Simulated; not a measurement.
**SnGeTe2 (ordered alloy on rocksalt lattice): optics runs under varied settings**

Does this optics input for SnGeTe2 (ordered alloy on rocksalt lattice) end well? It is run as it stands.

Method: plane waves, PAW; settings as the input shows.

5 further runs of the same task are left out: 5 that didn't finish.

### Step 1. The starting structure

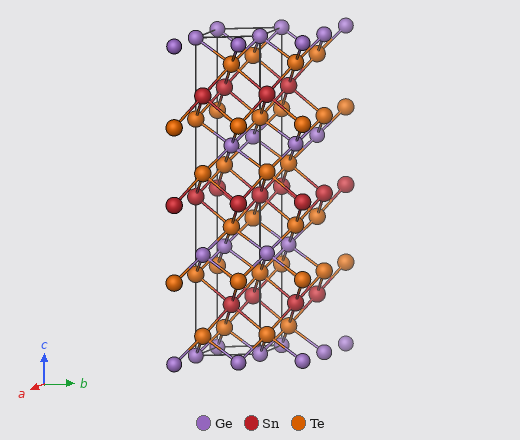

Start, viewed slightly off an axis; germanium purple, tin red, tellurium orange. 2×2×1 cells are drawn. Atoms on the faces are drawn again on the opposite ones. The cell drawn here is the conventional one.

Structure file:

```
CELL_PARAMETERS angstrom
2.18097 1.25918 7.14793
-2.18097 1.25918 7.14793
0.00000 -2.51836 7.14793
ATOMIC_POSITIONS crystal
Ge 0.00000 0.00000 0.00000
Sn 0.50000 0.50000 0.50000
Te 0.25579 0.25579 0.25579
Te 0.74421 0.74421 0.74421
```

The cell was relaxed beforehand with r2SCAN; those runs aren't shown. No run includes spin-orbit coupling, which matters for Sn, Te.

For scale, an earlier run with the standard settings (PBE, 6×6×6, gaussian width 0.1 eV, scissors 0 eV) gave ε∞ 66.28 (xx, yy), 67.85 (zz); tallest peak of ε₂: 137.1 at 1.40 eV.

### Step 2. Input 1

File input.yaml:

```yaml
crystal:
  lattice:
    - [2.1809661041, 1.2591813673, 7.1479258114]
    - [-2.1809661041, 1.2591813673, 7.1479258114]
    - [0.0, -2.5183627346, 7.1479258114]
  atoms:
    - { symbol: Ge, position: [1.0, 0.0, 0.0] }
    - { symbol: Sn, position: [0.5, 0.5, 0.5] }
    - { symbol: Te, position: [0.2557924948, 0.2557924948, 0.2557924948] }
    - { symbol: Te, position: [0.7442075052, 0.7442075052, 0.7442075052] }
kpoints:
  mp_grid: { grid: [4, 4, 4] }
hamiltonian:
  xc: lda
scf:
  occupations: { method: fixed }
output:
  optics:
    e_range: [12, 0]
    de: 0.1
    sigma: 0.4
    scissors: 1.0
    scheme: fermi_dirac
    bands: auto
```

Run with:

```sh
> dft run input.yaml --threads 4 --pin off --max-ram 3686MiB --backend cpu --events-out ev --progress --plain --runs-dir out
```

What it wrote:

```text
Error: invalid value for `output.optics.e_range`: [12, 0] eV must be finite with min < max
```

Run time: 0.1 s. Hardware: 4 threads of Arm Neoverse V2, shared host; peak memory 0.1 GiB.

What is wrong: The program refused the input. The photon range runs backwards. To mend it, put the lower energy first.

### Step 3. How the runs ended

| input | settings | ended | fault | time |
| --- | --- | --- | --- | --- |
| 1 | LDA, 4×4×4, fermi-dirac width 0.4 eV, scissors 1 eV | refused | the photon range runs backwards | 0.1 s |

1 refused. No run passed without a fault or warning, so no result is quoted.
